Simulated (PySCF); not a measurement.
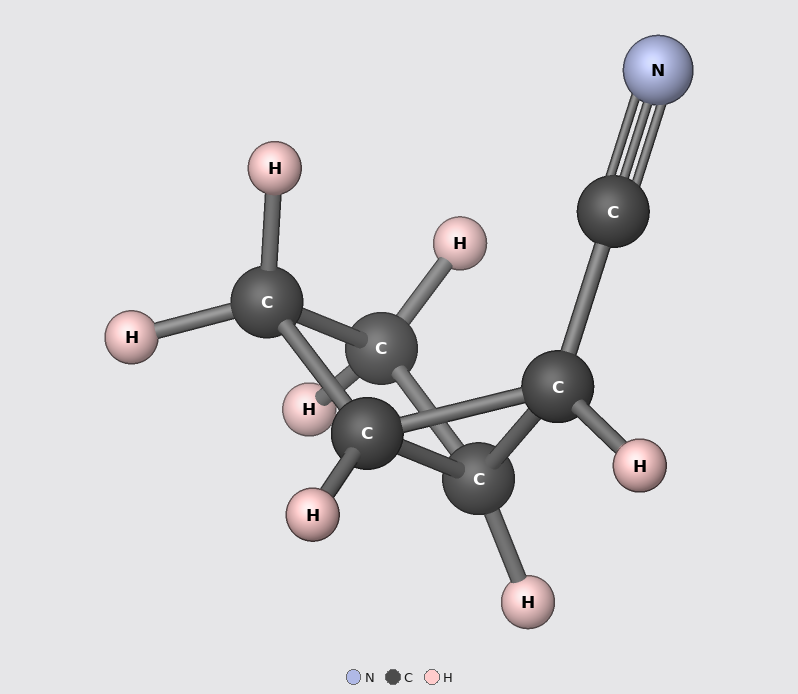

A ball-and-stick model of a molecule.

The geometry was computed by an optimisation with GFN2-xTB. No frequency run is at hand to confirm it as a minimum.

What is the molecular formula?

Answer. C₆H₇N, 14 atoms: 6 carbon, 7 hydrogen and 1 nitrogen.

How many atoms are distinct by symmetry?

Answer. 9: 1 N, 1 C, 1 C, 2 C, 2 C, 1 H, 2 H, 2 H, 2 H.

Describe its rings.

Answer. Independent rings (smallest set): 1 of 3 members, 1 of 4 members.

Count the bonded pairs by element.

Answer. 7 C–C, 7 C–H, 1 C–N.

What is the point group of this geometry?

Answer. Cs.

The parts below concern this one geometry. Atoms keep their numbers from picture to picture.

### Geometry

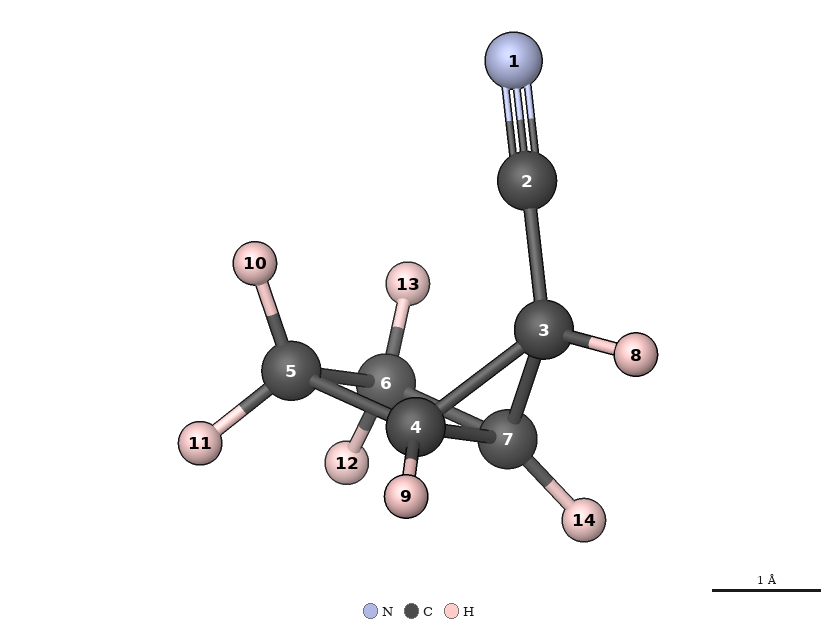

Numbered structure. No frequency run is at hand to confirm it as a minimum.

Give these bond angles: N1–C2–C3, C2–C3–C4, C2–C3–H8, C3–C4–C5, C3–C4–C7, C3–C4–H9, C4–C3–C7, C4–C3–H8, C4–C5–C6, C5–C4–C7, C6–C5–H10, C6–C5–H11.

```csv
angle,degrees
N1–C2–C3,180.0
C2–C3–C4,121.3
C2–C3–H8,113.2
C3–C4–C5,109.7
C3–C4–C7,60.3
C3–C4–H9,121.0
C4–C3–C7,59.5
C4–C3–H8,115.8
C4–C5–C6,89.2
C5–C4–C7,90.8
C6–C5–H10,116.0
C6–C5–H11,113.0
```

### Spin–spin coupling

No frequency run is at hand to confirm it as a minimum. Properties computed with B3LYP/pcJ-1 indirect spin-spin coupling, non-relativistic, gas phase (PySCF 2.14.0). Isotopes: 13C, 1H, 15N.

Give the spin–spin coupling constants of these pairs, with the number of bonds between them: N1/C2, N1/C3, N1/H8.

```tsv
pair	bonds apart	J (Hz)
N1, C2	1	−22.3
N1, C3	2	3.1
N1, H8	3	−1.3
```

### Quadrupole coupling

No frequency run is at hand to confirm it as a minimum. Electric field gradients from the ground-state density, B3LYP/pcJ-1 (PySCF 2.14.0), non-relativistic apart from any core potentials.

Give the largest field-gradient component, the quadrupole coupling constant and the asymmetry for 14N at N1 (Q = 20.44 mb), 2H at H8 (Q = 2.86 mb), 2H at H9 (Q = 2.86 mb).

```
atom  V_zz (a.u.)  e²qQ/h (MHz)     η
  N1       −0.955         −4.58  0.16
  H8        0.303         0.204  0.13
  H9        0.321         0.216  0.07
```

### Electronic properties

No frequency run is at hand to confirm it as a minimum. Level of theory: B3LYP/pcJ-1, gas phase (PySCF 2.14.0).

Give the HOMO energy (Kohn–Sham orbital) at this level.

Answer. −8.10 eV.

Estimate the LUMO energy (Kohn–Sham orbital).

Answer. 0.36 eV.

Estimate the dipole moment.

Answer. 4.36 D.

Timing: the B3LYP/pcJ-1 indirect spin-spin coupling run behind this (14 atoms in its input) took 2 min (wall time) on one thread (processor not recorded).
